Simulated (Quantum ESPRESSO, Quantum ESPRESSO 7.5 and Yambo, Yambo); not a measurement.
**A GW chain in Yambo: LiBr (honeycomb monolayer)**

How does a plane-wave GW calculation on LiBr (honeycomb monolayer) run from the first input to the gap?

Method: PBE and many-body steps on it, plane waves, in Quantum ESPRESSO 7.5 and Yambo 5.3.0.

## 1. Set-up

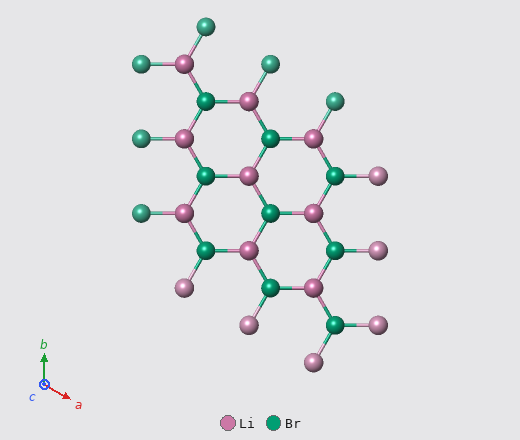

Start, viewed from above; lithium pink, bromine teal. 3×3×1 cells are drawn. Some periodic images of atoms are drawn too.

The cell holds 2 atoms: 1 Li and 1 Br. Cell: a = 4.238 Å, b = 4.238 Å, c = 14.000 Å, α = 90.0°, β = 90.0°, γ = 120.0°. Vacuum lies along c.

The structure was relaxed with PBE. The runs that relaxed it are not among those shown.

## 2. Ground state

This step: Quantum ESPRESSO 7.5; DFT, PBE, plane waves, norm-conserving pseudopotentials.

The ground-state density comes first.

The input, pw.in:

```
&control
  calculation = 'scf'
  prefix = 'x'
  outdir = 'o'
  pseudo_dir = 'pseudo'
/
&system
  ibrav = 0
  nat = 2
  ntyp = 2
  ecutwfc = 76.0
  nbnd = 15
  force_symmorphic = .true.
/
&electrons
  conv_thr = 1e-10
  electron_maxstep = 80
  mixing_beta = 0.5
/
ATOMIC_SPECIES
  Li 6.94 Li.upf
  Br 79.904 Br.upf
CELL_PARAMETERS angstrom
  4.2378004608 -0.0000000002 0.0000000000
  -2.1189002302 3.6700428553 0.0000000000
  0.0000000000 0.0000000000 14.0000000000
ATOMIC_POSITIONS crystal
  Li 0.3333333333 0.6666666667 0.4998186375
  Br 0.6666666667 0.3333333333 0.5001813625
K_POINTS automatic
  9 9 1 0 0 0
```

The run is started by

```console
$ OMP_NUM_THREADS=1 mpirun -n 4 pw.x -nk 4 -in pw.in > pw.out
```

The program printed:

```text
Program PWSCF v.7.5 starts

     This program is part of the open-source Quantum ESPRESSO suite
     for quantum simulation of materials; please cite
         "P. Giannozzi et al., J. Phys.:Condens. Matter 21 395502 (2009);
         "P. Giannozzi et al., J. Phys.:Condens. Matter 29 465901 (2017);
         "P. Giannozzi et al., J. Chem. Phys. 152 154105 (2020);
     in publications or presentations arising from this work. More details at
     Message from routine setup:
     using ibrav=0 with symmetry is DISCOURAGED, use correct ibrav instead

     G-vector sticks info

     bravais-lattice index     =            0
     lattice parameter (alat)  =       8.0083  a.u.
     unit-cell volume          =    1469.3873 (a.u.)^3
     number of atoms/cell      =            2
     number of atomic types    =            2
     number of electrons       =        20.00
     number of Kohn-Sham states=           15
     kinetic-energy cutoff     =      76.0000  Ry
     charge density cutoff     =     304.0000  Ry
     scf convergence threshold =      1.0E-10
     mixing beta               =       0.5000
     number of iterations used =            8  plain     mixing
     Exchange-correlation= PBE
                           (   1   4   3   4   0   0   0)

     celldm(1)=   8.008282  celldm(2)=   0.000000  celldm(3)=   0.000000
     celldm(4)=   0.000000  celldm(5)=   0.000000  celldm(6)=   0.000000

     crystal axes: (cart. coord. in units of alat)
               a(1) = (   1.000000  -0.000000   0.000000 )
               a(2) = (  -0.500000   0.866025   0.000000 )
               a(3) = (   0.000000   0.000000   3.303601 )

     reciprocal axes: (cart. coord. in units 2 pi/alat)
               b(1) = (  1.000000  0.577350 -0.000000 )
               b(2) = (  0.000000  1.154701 -0.000000 )
               b(3) = ( -0.000000 -0.000000  0.302700 )
     Pseudo is Norm-conserving, Zval =  3.0
     Generated using ONCVPSP code by D. R. Hamann
     Using radial grid of 1944 points,  4 beta functions with:
     Pseudo is Norm-conserving + core correction, Zval = 17.0
     Generated using ONCVPSP code by D. R. Hamann
     Using radial grid of 1098 points,  6 beta functions with:
     Li                3.00     6.94000     Li( 1.00)
     Br               17.00    79.90400     Br( 1.00)

      6 Sym. Ops. (no inversion) found

   Cartesian axes

     site n.     atom                  positions (alat units)
         1        Li     tau(   1) = (  -0.0000000   0.5773503   1.6512011  )
         2        Br     tau(   2) = (   0.5000000   0.2886751   1.6523994  )

     number of k points=    12
                       cart. coord. in units 2pi/alat
        k(    1) = (   0.0000000   0.0000000   0.0000000), wk =   0.0246914
        k(    2) = (   0.0000000   0.1283001   0.0000000), wk =   0.1481481
        k(    3) = (   0.0000000   0.2566001   0.0000000), wk =   0.1481481
        k(    4) = (   0.0000000   0.3849002   0.0000000), wk =   0.1481481
        k(    5) = (   0.0000000   0.5132002   0.0000000), wk =   0.1481481
        k(    6) = (   0.1111111   0.1924501   0.0000000), wk =   0.1481481
        k(    7) = (   0.1111111   0.3207501   0.0000000), wk =   0.2962963
        k(    8) = (   0.1111111   0.4490502   0.0000000), wk =   0.2962963
        k(    9) = (   0.1111111   0.5773503   0.0000000), wk =   0.1481481
        k(   10) = (   0.2222222   0.3849002   0.0000000), wk =   0.1481481
        k(   11) = (   0.2222222   0.5132002   0.0000000), wk =   0.2962963
        k(   12) = (   0.3333333   0.5773503   0.0000000), wk =   0.0493827

     Dense  grid:   131511 G-vectors     FFT dimensions: (  45,  45, 150)

     Initial potential from superposition of free atoms

     starting charge      19.9954, renormalised to      20.0000
     Starting wfcs are   11 randomized atomic wfcs +    4 random wfcs

     per-process dynamical memory:    85.4 Mb

     Self-consistent Calculation

     iteration #  1     ecut=    76.00 Ry     beta= 0.50

     Threshold (ethr) on eigenvalues was too large:
     Diagonalizing with lowered threshold

     total energy              =    -285.36956595 Ry
     estimated scf accuracy    <       0.05020817 Ry

     iteration #  2     ecut=    76.00 Ry     beta= 0.50

     total energy              =    -285.37677089 Ry
     estimated scf accuracy    <       0.00405540 Ry

     iteration #  3     ecut=    76.00 Ry     beta= 0.50

     total energy              =    -285.37705159 Ry
     estimated scf accuracy    <       0.00071748 Ry

     iteration #  4     ecut=    76.00 Ry     beta= 0.50

     total energy              =    -285.37712196 Ry
     estimated scf accuracy    <       0.00001494 Ry

     iteration #  5     ecut=    76.00 Ry     beta= 0.50

     total energy              =    -285.37712449 Ry
     estimated scf accuracy    <       0.00000459 Ry

     iteration #  6     ecut=    76.00 Ry     beta= 0.50

     total energy              =    -285.37712515 Ry
     estimated scf accuracy    <       0.00000008 Ry

     iteration #  7     ecut=    76.00 Ry     beta= 0.50

     total energy              =    -285.37712519 Ry
     estimated scf accuracy    <       0.00000001 Ry

     iteration #  8     ecut=    76.00 Ry     beta= 0.50

     total energy              =    -285.37712519 Ry
     estimated scf accuracy    <          1.8E-09 Ry

     iteration #  9     ecut=    76.00 Ry     beta= 0.50

     End of self-consistent calculation

          k = 0.0000 0.0000 0.0000 ( 16381 PWs)   bands (ev):

   -63.2484 -63.2484 -63.1915 -63.1915 -63.1758 -48.7111 -17.3657  -5.4811
    -5.1729  -5.1729   0.2836   1.7139   2.0618   3.4979   3.9041

          k = 0.0000 0.1283 0.0000 ( 16399 PWs)   bands (ev):

   -63.2484 -63.2484 -63.1915 -63.1915 -63.1758 -48.7110 -17.3538  -5.4348
    -5.3480  -5.2289   0.4991   1.7834   2.2105   3.4744   3.9877

          k = 0.0000 0.2566 0.0000 ( 16421 PWs)   bands (ev):

   -63.2484 -63.2483 -63.1915 -63.1915 -63.1758 -48.7109 -17.3235  -5.7459
    -5.3637  -5.3124   1.0351   1.9370   2.6004   3.5221   3.9069

          k = 0.0000 0.3849 0.0000 ( 16455 PWs)   bands (ev):

     [... further k-points ...]

     highest occupied, lowest unoccupied level (ev):    -4.9869    0.2836

!    total energy              =    -285.37712519 Ry
     estimated scf accuracy    <          2.3E-11 Ry

     The total energy is the sum of the following terms:
     one-electron contribution =    -502.52382550 Ry
     hartree contribution      =     241.98814418 Ry
     xc contribution           =     -47.93968457 Ry
     ewald contribution        =      23.09824070 Ry

     convergence has been achieved in   9 iterations

     XML data file, charge density, pseudopotentials, collected wavefunctions

=------------------------------------------------------------------------------=
   JOB DONE.
=------------------------------------------------------------------------------=
```

Wall time 15 s (4 MPI ranks of Arm Neoverse V1, shared host); peak memory 0.55 GiB.

This step gave:

```
total energy               : -3882.7536 eV
gap                        : 5.270 eV
k of the valence top       : 0.3333, 0.3333, 0
k of the conduction bottom : 0, 0, 0
least direct gap           : 5.456 eV
```

The gap is indirect, with the least direct gap 0.19 eV higher.

## 3. Bands along the symmetry lines

The cheap functional maps the bands first; the places of the edges decide which points the dearer methods must see.

The input, pw.in:

```
&control
  calculation = 'bands'
  prefix = 'x'
  outdir = 'o'
  pseudo_dir = 'pseudo'
/
&system
  ibrav = 0
  nat = 2
  ntyp = 2
  ecutwfc = 76.0
  nbnd = 16
  force_symmorphic = .true.
/
&electrons
  conv_thr = 1e-9
  electron_maxstep = 80
  diago_full_acc = .true.
  diago_thr_init = 5e-6
/
ATOMIC_SPECIES
  Li 6.94 Li.upf
  Br 79.904 Br.upf
CELL_PARAMETERS angstrom
  4.2378004608 -0.0000000002 0.0000000000
  -2.1189002302 3.6700428553 0.0000000000
  0.0000000000 0.0000000000 14.0000000000
ATOMIC_POSITIONS crystal
  Li 0.3333333333 0.6666666667 0.4998186375
  Br 0.6666666667 0.3333333333 0.5001813625
K_POINTS crystal
  25
  0.00000000 0.00000000 0.00000000 1
  0.06250000 0.00000000 0.00000000 1
  0.12500000 0.00000000 0.00000000 1
  0.18750000 0.00000000 0.00000000 1
  0.25000000 0.00000000 0.00000000 1
  0.31250000 0.00000000 0.00000000 1
  0.37500000 0.00000000 0.00000000 1
  0.43750000 0.00000000 0.00000000 1
  0.50000000 0.00000000 0.00000000 1
  0.47916667 0.04166667 0.00000000 1
  0.45833333 0.08333333 0.00000000 1
  0.43750000 0.12500000 0.00000000 1
  0.41666666 0.16666666 0.00000000 1
  0.39583333 0.20833333 0.00000000 1
  0.37500000 0.25000000 0.00000000 1
  0.35416666 0.29166666 0.00000000 1
  0.33333333 0.33333333 0.00000000 1
  0.29166666 0.29166666 0.00000000 1
  0.25000000 0.25000000 0.00000000 1
  0.20833333 0.20833333 0.00000000 1
  0.16666666 0.16666666 0.00000000 1
  0.12500000 0.12500000 0.00000000 1
  0.08333333 0.08333333 0.00000000 1
  0.04166667 0.04166667 0.00000000 1
  0.00000000 0.00000000 0.00000000 1
```

The program printed:

```text
[banner, memory and clock lines left out]
Program PWSCF v.7.5 starts

     Atomic positions and unit cell read from directory:
     o/x.save/

     Message from routine setup:
     using ibrav=0 with symmetry is DISCOURAGED, use correct ibrav instead

     G-vector sticks info

     bravais-lattice index     =            0
     lattice parameter (alat)  =       8.0083  a.u.
     unit-cell volume          =    1469.3873 (a.u.)^3
     number of atoms/cell      =            2
     number of atomic types    =            2
     number of electrons       =        20.00
     number of Kohn-Sham states=           16
     kinetic-energy cutoff     =      76.0000  Ry
     charge density cutoff     =     304.0000  Ry
     Exchange-correlation= PBE
                           (   1   4   3   4   0   0   0)

     celldm(1)=   8.008282  celldm(2)=   0.000000  celldm(3)=   0.000000
     celldm(4)=   0.000000  celldm(5)=   0.000000  celldm(6)=   0.000000

     crystal axes: (cart. coord. in units of alat)
               a(1) = (   1.000000  -0.000000   0.000000 )
               a(2) = (  -0.500000   0.866025   0.000000 )
               a(3) = (   0.000000   0.000000   3.303601 )

     reciprocal axes: (cart. coord. in units 2 pi/alat)
               b(1) = (  1.000000  0.577350 -0.000000 )
               b(2) = (  0.000000  1.154701 -0.000000 )
               b(3) = ( -0.000000 -0.000000  0.302700 )
     Pseudo is Norm-conserving, Zval =  3.0
     Generated using ONCVPSP code by D. R. Hamann
     Using radial grid of 1944 points,  4 beta functions with:
     Pseudo is Norm-conserving + core correction, Zval = 17.0
     Generated using ONCVPSP code by D. R. Hamann
     Using radial grid of 1098 points,  6 beta functions with:
     Li                3.00     6.94000     Li( 1.00)
     Br               17.00    79.90400     Br( 1.00)

      6 Sym. Ops. (no inversion) found

   Cartesian axes

     site n.     atom                  positions (alat units)
         1        Li     tau(   1) = (  -0.0000000   0.5773503   1.6512011  )
         2        Br     tau(   2) = (   0.5000000   0.2886751   1.6523994  )

     number of k points=    25
                       cart. coord. in units 2pi/alat
        k(    1) = (   0.0000000   0.0000000   0.0000000), wk =   0.0800000
        k(    2) = (   0.0625000   0.0360844   0.0000000), wk =   0.0800000
        k(    3) = (   0.1250000   0.0721688   0.0000000), wk =   0.0800000
[...]
[... 13 further rows ...]
        k(   24) = (   0.0416667   0.0721688   0.0000000), wk =   0.0800000
        k(   25) = (   0.0000000   0.0000000   0.0000000), wk =   0.0800000

     Dense  grid:   131511 G-vectors     FFT dimensions: (  45,  45, 150)

     The potential is recalculated from file :
     o/x.save/charge-density

     Starting wfcs are   11 randomized atomic wfcs +    5 random wfcs

     Band Structure Calculation

     End of band structure calculation

          k = 0.0000 0.0000 0.0000 ( 16381 PWs)   bands (ev):

   -63.2484 -63.2484 -63.1916 -63.1916 -63.1759 -48.7111 -17.3657  -5.4811
    -5.1729  -5.1729   0.2836   1.7139   2.0618   3.4980   3.9041   3.9043

          k = 0.0625 0.0361 0.0000 ( 16405 PWs)   bands (ev):

   -63.2484 -63.2484 -63.1916 -63.1916 -63.1759 -48.7111 -17.3619  -5.4662
[...]
k = 0.1250 0.0722 0.0000 ( 16405 PWs)   bands (ev):

[...]
k = 0.0417 0.0722 0.0000 ( 16411 PWs)   bands (ev):

[...]
k = 0.0000 0.0000 0.0000 ( 16381 PWs)   bands (ev):

   -63.2484 -63.2484 -63.1916 -63.1916 -63.1759 -48.7111 -17.3657  -5.4811
    -5.1729  -5.1729   0.2836   1.7139   2.0618   3.4979   3.9041   3.9042

     XML data file, pseudopotentials, collected wavefunctions
```

Wall time 13 s (4 MPI ranks); peak memory 0.42 GiB; 52 s of CPU time.

This step gave:

| Quantity | Value |
| --- | --- |
| gap | 5.271 eV |
| k of the valence top | 0.3333, 0.3333, 0 |
| k of the conduction bottom | 0, 0, 0 |
| least direct gap | 5.456 eV |

The gap is 5.271 eV, as in the run before at this level.

Electronic bands along the path, in eV, zero at the top of the highest filled band:

```
point  band 7  band 8  band 9  band 10  band 11  band 12  band 13  band 14
    Γ  -12.38   -0.49   -0.19    -0.19     5.27     6.70     7.05     8.48
    M  -12.27   -1.42   -0.62    -0.06     6.94     7.21     8.80     9.17
    K  -12.26   -1.33   -0.96     0.00     7.31     8.67     9.07     9.09
    Γ  -12.38   -0.49   -0.19    -0.19     5.27     6.70     7.05     8.48
```

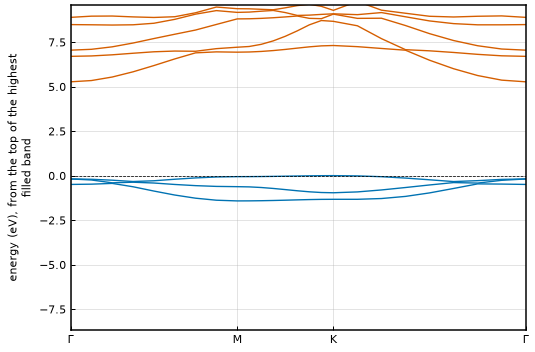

Electronic bands along the path; lines of filled and empty bands in two colours.

## 4. Empty states on the mesh, 6×6×1 mesh, 182 bands

The sums over transitions need many empty states on a uniform mesh; this step solves for them.

The input, pw.in:

```
&control
  calculation = 'nscf'
  prefix = 'x'
  outdir = 'o'
  pseudo_dir = 'pseudo'
/
&system
  ibrav = 0
  nat = 2
  ntyp = 2
  ecutwfc = 76.0
  nbnd = 182
  force_symmorphic = .true.
/
&electrons
  conv_thr = 1e-9
  electron_maxstep = 80
  diago_full_acc = .true.
  diago_thr_init = 5e-6
/
ATOMIC_SPECIES
  Li 6.94 Li.upf
  Br 79.904 Br.upf
CELL_PARAMETERS angstrom
  4.2378004608 -0.0000000002 0.0000000000
  -2.1189002302 3.6700428553 0.0000000000
  0.0000000000 0.0000000000 14.0000000000
ATOMIC_POSITIONS crystal
  Li 0.3333333333 0.6666666667 0.4998186375
  Br 0.6666666667 0.3333333333 0.5001813625
K_POINTS automatic
  6 6 1 0 0 0
```

The program printed:

```text
[banner, memory and clock lines left out]
Program PWSCF v.7.5 starts

     Atomic positions and unit cell read from directory:
     o/x.save/

     Message from routine setup:
     using ibrav=0 with symmetry is DISCOURAGED, use correct ibrav instead

     G-vector sticks info

     bravais-lattice index     =            0
     lattice parameter (alat)  =       8.0083  a.u.
     unit-cell volume          =    1469.3873 (a.u.)^3
     number of atoms/cell      =            2
     number of atomic types    =            2
     number of electrons       =        20.00
     number of Kohn-Sham states=          182
     kinetic-energy cutoff     =      76.0000  Ry
     charge density cutoff     =     304.0000  Ry
     Exchange-correlation= PBE
                           (   1   4   3   4   0   0   0)

     celldm(1)=   8.008282  celldm(2)=   0.000000  celldm(3)=   0.000000
     celldm(4)=   0.000000  celldm(5)=   0.000000  celldm(6)=   0.000000

     crystal axes: (cart. coord. in units of alat)
               a(1) = (   1.000000  -0.000000   0.000000 )
               a(2) = (  -0.500000   0.866025   0.000000 )
               a(3) = (   0.000000   0.000000   3.303601 )

     reciprocal axes: (cart. coord. in units 2 pi/alat)
               b(1) = (  1.000000  0.577350 -0.000000 )
               b(2) = (  0.000000  1.154701 -0.000000 )
               b(3) = ( -0.000000 -0.000000  0.302700 )
     Pseudo is Norm-conserving, Zval =  3.0
     Generated using ONCVPSP code by D. R. Hamann
     Using radial grid of 1944 points,  4 beta functions with:
     Pseudo is Norm-conserving + core correction, Zval = 17.0
     Generated using ONCVPSP code by D. R. Hamann
     Using radial grid of 1098 points,  6 beta functions with:
     Li                3.00     6.94000     Li( 1.00)
     Br               17.00    79.90400     Br( 1.00)

      6 Sym. Ops. (no inversion) found

   Cartesian axes

     site n.     atom                  positions (alat units)
         1        Li     tau(   1) = (  -0.0000000   0.5773503   1.6512011  )
         2        Br     tau(   2) = (   0.5000000   0.2886751   1.6523994  )

     number of k points=     7
                       cart. coord. in units 2pi/alat
        k(    1) = (   0.0000000   0.0000000   0.0000000), wk =   0.0555556
        k(    2) = (   0.0000000   0.1924501   0.0000000), wk =   0.3333333
        k(    3) = (   0.0000000   0.3849002   0.0000000), wk =   0.3333333
        k(    4) = (  -0.0000000  -0.5773503   0.0000000), wk =   0.1666667
        k(    5) = (   0.1666667   0.2886751   0.0000000), wk =   0.3333333
        k(    6) = (   0.1666667   0.4811252   0.0000000), wk =   0.6666667
        k(    7) = (   0.3333333   0.5773503   0.0000000), wk =   0.1111111

     Dense  grid:   131511 G-vectors     FFT dimensions: (  45,  45, 150)

     The potential is recalculated from file :
     o/x.save/charge-density

     Starting wfcs are   11 randomized atomic wfcs +  171 random wfcs

     Band Structure Calculation

     End of band structure calculation

          k = 0.0000 0.0000 0.0000 ( 16381 PWs)   bands (ev):

   -63.2484 -63.2484 -63.1916 -63.1916 -63.1759 -48.7111 -17.3657  -5.4811
    -5.1729  -5.1729   0.2836   1.7139   2.0618   3.4979   3.9041   3.9041
     4.0221   6.3295   6.7251   8.3523   8.3523   9.5711  10.4122  10.7212
[...]
[... 11 further rows ...]
[...]
46.8348  46.8349  47.3845  47.3845  47.4236  47.4236

          k = 0.0000 0.1925 0.0000 ( 16411 PWs)   bands (ev):

[...]
[... 11 further rows ...]
[...]
46.5236  46.5248  47.0196  47.0590  47.4558  47.5266

          k = 0.0000 0.3849 0.0000 ( 16455 PWs)   bands (ev):

[...]
24.9424  25.1050  25.2905  25.8022  25.9110  26.0467  26.1777  26.3631
     [... 11 further rows ...]
    45.9886  46.0793  46.1535  46.2039  46.3393  46.6651  47.1829  47.3285
    48.0957  48.3244  48.3787  48.4153  48.5462  48.5662

          k =-0.0000-0.5774 0.0000 ( 16436 PWs)   bands (ev):

     [... further k-points ...]

     highest occupied, lowest unoccupied level (ev):    -4.9869    0.2836

     XML data file, pseudopotentials, collected wavefunctions
```

The job ended after 64 s (4 MPI ranks; peak memory 1.3 GiB).

This step gave:

| Quantity | Value |
| --- | --- |
| gap | 5.271 eV |
| k of the valence top | 0.3333, 0.3333, 0 |
| k of the conduction bottom | 0, 0, 0 |
| least direct gap | 5.456 eV |
| k points computed | 7 |
| lowest point of the top converged band, above the valence top | 52.4105 eV |

On this mesh the gap is 5.271 eV.

[end of part 1 of 2]

[Paths, hosts, dates, memory and timing lines, banners, echoed tables and standing remarks are left out of the program output.]

[Logs are printed without paths, hosts, clocks, repeated set-up lines and the standing remarks that a program may print on its own settings, such as how far it seeks lower states.]

[Runs of the session that timed out or met a known fault of the program may be left out.]

[Hosts, paths, dates, database ids (printed as entryN), source tags and the programs' standing remarks are cut or masked in the printed files.]
